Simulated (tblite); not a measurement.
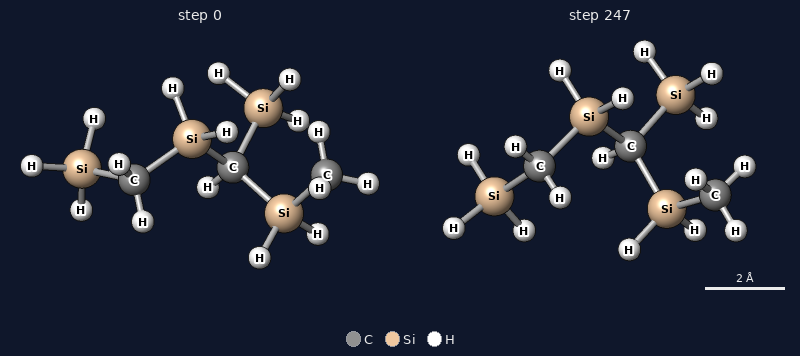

The structure of C$_{3}$H$_{16}$Si$_{4}$ before (left) and after (right) a relaxation, at one scale.

The picture is a ball-and-stick view, seen from a free direction.

Computed with GFN2-xTB geometry optimisation, gas phase in tblite 0.8.0. 

Question: What changed between the two?

Answer: The atom that moves furthest after the best rigid fit is an H atom (1.68 Å). Largest moves by element: H 1.68 Å, Si 0.79 Å, C 0.59 Å. Near-neighbour distances that change, for instance: C–Si 1.855 → 1.900 Å, H–Si 1.495 → 1.466 Å, C–Si 1.872 → 1.896 Å, C–H 1.112 → 1.090 Å. Bond angles that change, for instance: Si–C–Si 103.5° → 111.3°, Si–C–Si 108.2° → 115.4°, Si–C–H 111.8° → 106.2°. Among other motions, groups turn about C–Si by about 50°, C–Si by about 30°, C–Si by about 25°. Over 247 geometry steps the energy falls by 14.0 kcal/mol.

Run time: the GFN2-xTB geometry optimisation behind this (23 atoms in its input) took 4.8 s of wall time on one thread of Arm Neoverse N1, with a peak memory of 0.19 GiB. The host was shared with other jobs.
